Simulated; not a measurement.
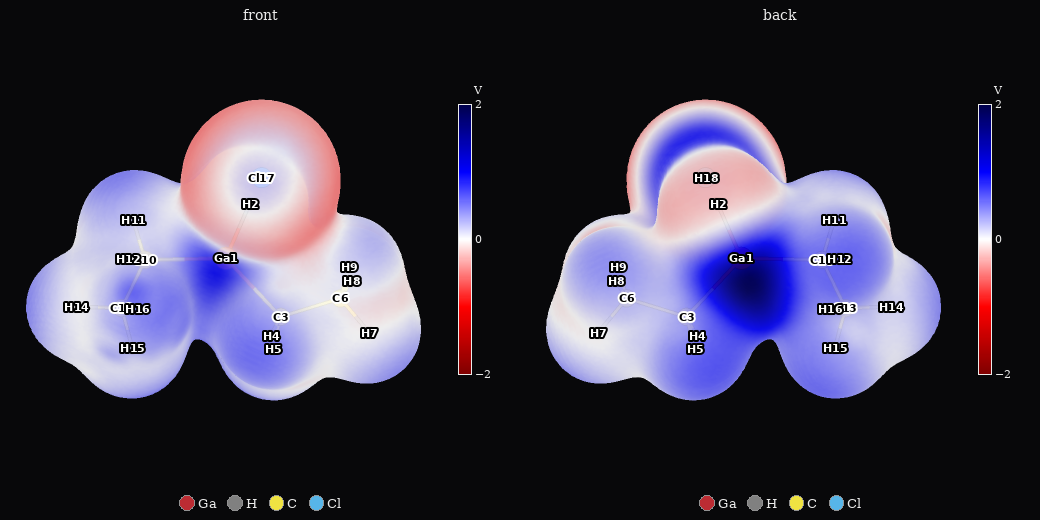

Figure. C$_{4}$H$_{11}$Ga···HCl. The molecular electrostatic potential painted on the density surface at 0.002 e/bohr³, seen from the front and from behind; red is negative and blue positive.

Method: RKS PBE/def2-SVP.

```csv
atom,x (Å),y (Å),z (Å)
Ga,-0.0119,0.2922,-0.1874
H,-0.1207,0.5918,1.4290
C,1.8170,0.4718,-0.9515
H,1.9217,-0.3064,-1.7389
H,1.8305,1.4430,-1.4972
C,2.9621,0.3957,0.0648
H,3.9572,0.5044,-0.4179
H,2.8842,1.1925,0.8338
H,2.9636,-0.5734,0.6052
C,-1.7595,0.0668,-1.1113
H,-2.3321,-0.6861,-0.5276
H,-2.3081,1.0249,-0.9659
C,-1.6954,-0.3115,-2.5961
H,-2.7072,-0.4066,-3.0460
H,-1.1466,0.4440,-3.1966
H,-1.1807,-1.2821,-2.7541
Cl,0.3008,-2.1607,1.3285
H,0.0962,-0.8666,1.7054
```

> Which sites attract a positive test charge, and which a negative one?

A positive charge is drawn to the negative regions and a negative charge to the positive ones. The most negative region (about −0.5 V) lies over Cl17, the most positive (about +1.8 V) over Ga1.

Run time: the PBE/def2-SVP relaxation behind this (18 atoms in its input) took 99 s on 4 threads of Intel Xeon Platinum 8259CL (Skylake/Cascade Lake), with a peak memory of 0.29 GiB. The host was shared, so the time is rough. The program was a development build.
